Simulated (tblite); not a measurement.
## C₇H₁₃NSSi: geometry relaxation (part 1 of 2)

- system: C₇H₁₃NSSi
- method: GFN2-xTB geometry optimisation, gas phase (tblite 0.8.0)

It belongs to a series of runs on one base structure; here: H on Si replaced by CH2CN.

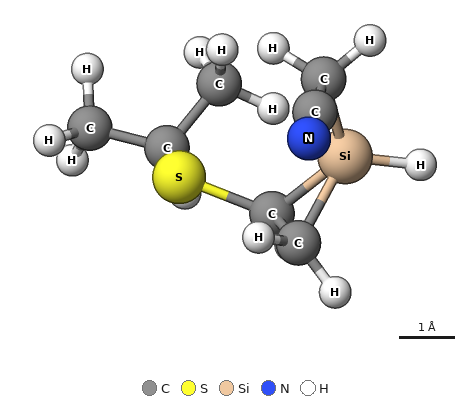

The starting structure (ball-and-stick view, seen at a tilt). Bond lengths as drawn: C–C 1.48 to 1.52 Å, C–H 1.08 to 1.13 Å, C–N 1.15 Å, C–S 1.81 to 1.82 Å, C–Si 1.85 to 1.87 Å and H–Si 1.45 Å.

The input:
```
{"job": {"kind": "relax", "xc": "GFN2-xTB", "basis": "xTB"}, "charge": 0, "multiplicity": 1}
C     -1.803000    -1.194500    -0.539100
C     -2.134400     0.179300     0.028500
C     -3.267900     0.819000    -0.695200
S     -0.606100     1.149400    -0.023600
C      0.556600     0.364400     1.141700
C      1.916300     0.947600     1.325100
Si     1.902100    -0.726700     0.485700
C      2.489100    -0.604800    -1.265800
C      3.494600     0.477800    -1.269900
N      4.284600     1.317400    -1.263300
H     -2.772400    -1.694200    -0.844800
H     -1.414800    -1.802400     0.322600
H     -1.104900    -1.111300    -1.356600
H     -2.436600     0.028600     1.102200
H     -4.151700     0.885500     0.005500
H     -3.084500     1.835400    -1.047400
H     -3.611800     0.140300    -1.522500
H      0.085900    -0.026900     2.069700
H      2.144300     1.826400     0.671500
H      2.384700     0.942700     2.346600
H      2.402300    -1.829300     1.282200
H      1.668900    -0.396100    -1.990900
H      3.054000    -1.500500    -1.593000
```

The first line tells a small driver script what to run in tblite; the rest is the geometry in Å.

Machine: 1 CPU thread, shared host.

Launched with:
```bash
OMP_NUM_THREADS=1 python <driver script> task.json out
```

Output:
```
step      E/eV     max force
  0    -799.38711    2.228
  1    -799.72455    2.073
  2    -799.72421    4.822
  3    -799.86382    0.578
  4    -799.91650    0.905
  5    -799.97736    0.929
  6    -800.00411    0.388
  7    -800.02331    0.328
  8    -800.03943    0.434
  9    -800.05443    0.434
 10    -800.06834    0.258
 11    -800.08205    0.220
 12    -800.09488    0.306
 13    -800.10598    0.287
 14    -800.11507    0.242
 15    -800.12245    0.185
 16    -800.12870    0.197
 17    -800.13443    0.209
 18    -800.13971    0.159
 19    -800.14465    0.184
 20    -800.14927    0.165
 21    -800.15368    0.192
 22    -800.15804    0.162
 23    -800.16249    0.200
 24    -800.16723    0.203
 25    -800.17211    0.201
 26    -800.17655    0.162
 27    -800.18046    0.138
 28    -800.18464    0.192
 29    -800.19014    0.197
 30    -800.19705    0.212
 31    -800.20367    0.223
 32    -800.20880    0.168
 33    -800.21318    0.149
 34    -800.21645    0.323
 35    -800.22050    0.159
 36    -800.22402    0.142
 37    -800.22990    0.158
 38    -800.23297    0.169
 39    -800.23979    0.180
 40    -800.24353    0.131
 41    -800.24642    0.103
 42    -800.24900    0.149
 43    -800.25238    0.186
 44    -800.25603    0.172
 45    -800.25865    0.101
 46    -800.26016    0.092
 47    -800.26215    0.125
 48    -800.26475    0.127
 49    -800.26750    0.150
 50    -800.27009    0.137
 51    -800.27245    0.134
 52    -800.27559    0.180
 53    -800.27948    0.150
 54    -800.28658    0.174
 55    -800.29027    0.139
 56    -800.29318    0.157
 57    -800.29632    0.158
 58    -800.29872    0.137
 59    -800.30438    0.138
 60    -800.30652    0.145
 61    -800.30998    0.108
 62    -800.31164    0.088
 63    -800.31357    0.113
 64    -800.31518    0.100
 65    -800.31668    0.085
 66    -800.31794    0.074
 67    -800.31912    0.079
 68    -800.32057    0.084
 69    -800.32186    0.086
 70    -800.32327    0.090
 71    -800.32448    0.074
 72    -800.32557    0.065
 73    -800.32653    0.065
 74    -800.32739    0.066
 75    -800.32821    0.054
 76    -800.32902    0.066
 77    -800.32981    0.069
 78    -800.33047    0.075
 79    -800.33100    0.049
 80    -800.33136    0.046
 81    -800.33173    0.043
 82    -800.33217    0.044
 83    -800.33261    0.059
 84    -800.33299    0.045
 85    -800.33335    0.044
 86    -800.33375    0.062
 87    -800.33418    0.048
 88    -800.33462    0.062
 89    -800.33504    0.050
 90    -800.33548    0.047
 91    -800.33604    0.049
 92    -800.33671    0.069
 93    -800.33740    0.067
 94    -800.33796    0.041
 95    -800.33846    0.055
 96    -800.33906    0.075
 97    -800.34005    0.095
 98    -800.34129    0.120
 99    -800.34259    0.079
100    -800.34378    0.184
101    -800.34552    0.105
102    -800.34744    0.106
103    -800.34944    0.103
104    -800.35076    0.139
105    -800.35218    0.143
106    -800.35290    0.330
107    -800.35430    0.126
108    -800.35533    0.191
109    -800.35636    0.066
110    -800.35711    0.059
111    -800.35768    0.118
112    -800.35852    0.082
113    -800.35922    0.125
114    -800.35985    0.078
115    -800.36058    0.064
116    -800.36137    0.117
117    -800.36243    0.151
118    -800.36363    0.133
119    -800.36492    0.087
120    -800.36626    0.076
121    -800.36766    0.117
122    -800.36728    0.429
123    -800.37015    0.110
124    -800.37131    0.138
125    -800.37409    0.227
126    -800.37490    0.084
127    -800.37602    0.135
128    -800.37879    0.084
129    -800.38040    0.085
130    -800.38199    0.127
131    -800.38271    0.085
132    -800.38308    0.132
133    -800.38338    0.048
134    -800.38379    0.058
135    -800.38426    0.142
136    -800.38448    0.106
137    -800.38473    0.082
138    -800.38495    0.054
139    -800.38518    0.044
140    -800.38543    0.031
141    -800.38570    0.032
142    -800.38598    0.040
143    -800.38620    0.034
144    -800.38635    0.042
145    -800.38643    0.058
146    -800.38652    0.021
147    -800.38663    0.024
148    -800.38678    0.025
149    -800.38688    0.030
150    -800.38703    0.034
151    -800.38719    0.043
152    -800.38740    0.045
153    -800.38757    0.050
154    -800.38770    0.042
155    -800.38778    0.029
156    -800.38784    0.021
157    -800.38791    0.019
158    -800.38798    0.046
159    -800.38804    0.030
160    -800.38812    0.017
161    -800.38816    0.014
162    -800.38821    0.021
163    -800.38825    0.019
164    -800.38829    0.022
165    -800.38832    0.021
166    -800.38835    0.011
167    -800.38836    0.009
```

Trajectory as extended XYZ (Å, eV, eV/Å), 10 of the 168 frames kept, from step=0 to step=167:
```
23
Properties=species:S:1:pos:R:3:forces:R:3 step=0 energy=-799.38711
C    -1.8030   -1.1945   -0.5391   -1.2200  -1.1850   1.2340
C    -2.1344    0.1793    0.0285    0.2870  -1.1730   1.3440
C    -3.2679    0.8190   -0.6952   -2.1520   0.0590  -0.2630
S    -0.6061    1.1494   -0.0236    0.5490   1.0620   0.3020
C     0.5566    0.3644    1.1417   -1.9140  -0.6950   0.9050
C     1.9163    0.9476    1.3251    1.5190   0.9320   0.2650
Si    1.9021   -0.7267    0.4857    0.6500  -0.9150   0.4820
C     2.4891   -0.6048   -1.2658    1.1750   0.6460  -1.5580
C     3.4946    0.4778   -1.2699   -0.1410   0.1370  -0.3480
N     4.2846    1.3174   -1.2633   -0.8840  -0.9920  -0.0040
H    -2.7724   -1.6942   -0.8448    1.1920   0.3760   0.0730
H    -1.4148   -1.8024    0.3226    0.1030   0.2820  -1.1340
H    -1.1049   -1.1113   -1.3566   -0.0030  -0.2680  -0.1160
H    -2.4366    0.0286    1.1022    0.4810   0.3370  -0.6340
H    -4.1517    0.8855    0.0055    0.7790   0.0600  -0.7060
H    -3.0845    1.8354   -1.0474    0.1470  -0.3090  -0.1190
H    -3.6118    0.1403   -1.5225    0.4110   1.0000   0.4580
H     0.0859   -0.0269    2.0697   -0.0410   0.5900  -0.6980
H     2.1443    1.8264    0.6715   -0.1400  -0.7170   0.9930
H     2.3847    0.9427    2.3466   -0.9310   0.5960  -1.0300
H     2.4023   -1.8293    1.2822   -0.0550  -0.1240   0.0110
H     1.6689   -0.3961   -1.9909    0.7140  -0.0170   0.4020
H     3.0540   -1.5005   -1.5930   -0.5250   0.3170   0.1430
23
Properties=species:S:1:pos:R:3:forces:R:3 step=19 energy=-800.14465
C    -1.7921   -1.2524   -0.4768    0.0040   0.0410  -0.0110
C    -2.1098    0.1225    0.0943    0.0040   0.0100  -0.0230
C    -3.2357    0.8329   -0.6614    0.0500  -0.0140  -0.0070
S    -0.6187    1.2058    0.0000   -0.0930  -0.0100  -0.0130
C     0.4875    0.3076    1.0938    0.0490   0.1260   0.0800
C     1.8488    0.9598    1.3811    0.0480  -0.0660  -0.0060
Si    1.9744   -0.7166    0.5282    0.1830   0.0150  -0.0010
C     2.5396   -0.6052   -1.3005   -0.0580   0.0410   0.0630
C     3.5146    0.4393   -1.3938    0.0030  -0.0450  -0.0180
N     4.2798    1.2890   -1.4195    0.0390  -0.0110  -0.0560
H    -2.7141   -1.7675   -0.7419    0.0420  -0.0500   0.0830
H    -1.2407   -1.8544    0.2435    0.0030   0.0010  -0.0640
H    -1.1878   -1.1402   -1.3747   -0.0400  -0.0590  -0.0400
H    -2.3607    0.0325    1.1556    0.0550   0.0710  -0.0160
H    -4.1205    0.9292   -0.0354    0.0180  -0.0190  -0.0790
H    -2.9143    1.8284   -0.9611   -0.0750   0.0160   0.0260
H    -3.4937    0.2800   -1.5612   -0.0350   0.0430  -0.0050
H    -0.0502    0.0037    1.9838   -0.0360  -0.0410   0.0040
H     2.0971    1.8224    0.7720   -0.1020  -0.0240   0.0460
H     2.0681    1.1457    2.4239    0.0230  -0.0770  -0.0300
H     2.3446   -1.9424    1.2097   -0.0150  -0.0130   0.0490
H     1.7038   -0.3450   -1.9512   -0.0130  -0.0330  -0.0180
H     2.9753   -1.5480   -1.6390   -0.0520   0.0970   0.0360
23
Properties=species:S:1:pos:R:3:forces:R:3 step=37 energy=-800.22990
C    -1.7948   -1.2653   -0.4901    0.0130  -0.0570   0.0180
C    -2.0603    0.1353    0.0344    0.0760   0.0290   0.0000
C    -3.1884    0.8441   -0.7105   -0.0440   0.0160   0.0150
S    -0.5250    1.1572   -0.0699   -0.1560  -0.0060  -0.0270
C     0.4890    0.2782    1.1349    0.0050   0.0580  -0.0190
C     1.8065    0.9683    1.5051    0.1040  -0.0310  -0.0140
Si    2.0432   -0.6601    0.5874    0.0750   0.0100   0.0800
C     2.5001   -0.5542   -1.2666   -0.0210  -0.0170  -0.0170
C     3.5357    0.3987   -1.5258   -0.0300   0.0770   0.0570
N     4.3613    1.1627   -1.7316    0.0230  -0.0130   0.0210
H    -2.7019   -1.8664   -0.4238    0.0450   0.0330  -0.0130
H    -1.0144   -1.7442    0.1004   -0.0250  -0.0410  -0.0270
H    -1.4678   -1.2337   -1.5296   -0.0640   0.0440   0.0600
H    -2.2882    0.0950    1.1057    0.0130   0.0020  -0.0570
H    -4.1126    0.7578   -0.1436   -0.0440  -0.0190  -0.0600
H    -2.9654    1.9021   -0.8345   -0.0040  -0.0170   0.0350
H    -3.3474    0.4129   -1.6972    0.0910   0.0180   0.0320
H    -0.1163   -0.0518    1.9723    0.0120   0.0140  -0.0520
H     2.0081    1.8941    0.9788   -0.0090  -0.0560   0.0270
H     2.0051    1.0638    2.5650   -0.0230  -0.0190  -0.0580
H     2.3642   -1.8922    1.2896    0.0650   0.0420  -0.0320
H     1.6192   -0.2586   -1.8384   -0.0420   0.0400  -0.0230
H     2.8455   -1.5167   -1.6428   -0.0600  -0.1030   0.0540
23
Properties=species:S:1:pos:R:3:forces:R:3 step=56 energy=-800.29318
C    -1.8269   -1.2847   -0.4807    0.0130  -0.0330   0.0410
C    -2.0309    0.1360    0.0187    0.0380  -0.0260   0.0100
C    -3.1360    0.8464   -0.7425   -0.1000   0.0260  -0.0270
S    -0.4783    1.1111   -0.1408    0.0040   0.0420   0.0050
C     0.5191    0.2835    1.1227   -0.0490   0.0200   0.0120
C     1.8053    1.0069    1.5412    0.0770  -0.0040  -0.0380
Si    2.1178   -0.6082    0.6234   -0.0550  -0.0260   0.1130
C     2.3891   -0.5383   -1.2607   -0.0140  -0.0030   0.0020
C     3.5004    0.3079   -1.5506    0.0840  -0.0190  -0.0610
N     4.4179    0.9632   -1.7426    0.0250   0.0630  -0.0270
H    -2.6801   -1.9089   -0.2253   -0.1000   0.0450  -0.0030
H    -0.9452   -1.7307   -0.0253    0.0600   0.0000  -0.0330
H    -1.7145   -1.2843   -1.5636    0.0730  -0.0140   0.0470
H    -2.2551    0.1491    1.0910   -0.0030  -0.0690  -0.0350
H    -4.0966    0.4116   -0.4609    0.0480   0.0830  -0.0920
H    -3.1412    1.9102   -0.5029   -0.0470  -0.1030  -0.0190
H    -2.9991    0.7326   -1.8198    0.0050   0.0480   0.1490
H    -0.1197   -0.0479    1.9304    0.0010  -0.0060   0.0490
H     2.0045    1.9535    1.0553   -0.0450  -0.0290  -0.0210
H     1.9606    1.0751    2.6113   -0.0030  -0.0240  -0.0830
H     2.6250   -1.7841    1.3039   -0.0260  -0.0050   0.0350
H     1.4919   -0.1472   -1.7406   -0.0210   0.1260  -0.0400
H     2.5874   -1.5261   -1.6724    0.0330  -0.0910   0.0170
23
Properties=species:S:1:pos:R:3:forces:R:3 step=74 energy=-800.32739
C    -1.8292   -1.2999   -0.4676   -0.0010   0.0090  -0.0190
C    -2.0576    0.1126    0.0444    0.0100  -0.0290   0.0170
C    -3.1460    0.8443   -0.7246    0.0200  -0.0320   0.0430
S    -0.5266    1.1222   -0.0871    0.0240   0.0220  -0.0060
C     0.5072    0.2975    1.1425   -0.0060  -0.0200  -0.0120
C     1.8242    1.0144    1.4679   -0.0480   0.0250   0.0030
Si    2.0718   -0.6381    0.6113    0.0340   0.0110   0.0030
C     2.4037   -0.5333   -1.2646   -0.0160  -0.0010  -0.0220
C     3.5523    0.2759   -1.5291    0.0190   0.0330   0.0190
N     4.4656    0.9391   -1.7147    0.0300  -0.0300  -0.0120
H    -2.7285   -1.8992   -0.3342   -0.0070   0.0300   0.0220
H    -1.0122   -1.7778    0.0703    0.0010   0.0010  -0.0020
H    -1.5863   -1.2806   -1.5272    0.0280   0.0160  -0.0250
H    -2.2995    0.0929    1.1115   -0.0240  -0.0120   0.0080
H    -4.0999    0.3374   -0.5937   -0.0050   0.0130  -0.0230
H    -3.2327    1.8659   -0.3594   -0.0440  -0.0240  -0.0430
H    -2.9011    0.8730   -1.7845   -0.0210   0.0130   0.0200
H    -0.0968   -0.0092    1.9868    0.0230   0.0040   0.0330
H     1.9887    1.9266    0.9113    0.0430   0.0250   0.0040
H     2.0343    1.1461    2.5194   -0.0140  -0.0010   0.0110
H     2.5573   -1.7939    1.3394   -0.0080  -0.0220  -0.0110
H     1.5449   -0.0673   -1.7534   -0.0190  -0.0100  -0.0070
H     2.5618   -1.5215   -1.6956   -0.0160  -0.0230  -0.0030
```

The GFN2-xTB geometry optimisation behind this (23 atoms in its input) took 3.6 s on one thread of Arm Neoverse N1, with a peak memory of 0.18 GiB. The machine was shared, so the time is rough.
